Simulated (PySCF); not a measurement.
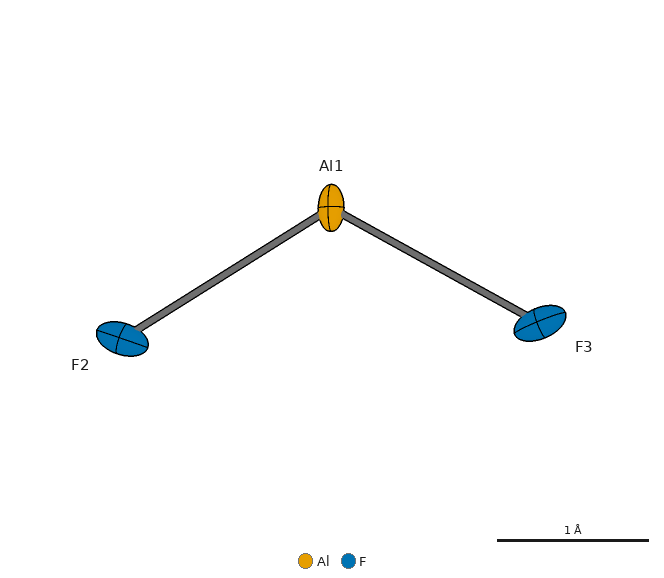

Displacement ellipsoids at the 50 % level, enlarged 3 times, from the internal vibrations of the free molecule (harmonic, no overall translation or rotation; no half-axis is drawn under 0.075 Å). Charge 0, doublet. Vibrations computed with UKS-based PBE, Al def2-TZVP, F def2-TZVP; non-relativistic; density fitting (PySCF 2.14.0). Temperature: 0 K (zero-point motion alone).

List U_eq and the three principal root-mean-square amplitudes for each kind of atom.

```json
{"atom": "Al1", "U_eq (Å²)": "0.00051", "rms amplitudes (Å)": "0.000, 0.019, 0.034"}
{"atom": "F2, F3", "U_eq (Å²)": "0.00071", "rms amplitudes (Å)": "0.000, 0.023, 0.040"}
```

Cost: the PySCF run behind this (3 atoms in its input) took 29 s (wall time) on 4 threads of AMD EPYC 7R43 (Zen 3). The host was shared with other jobs.
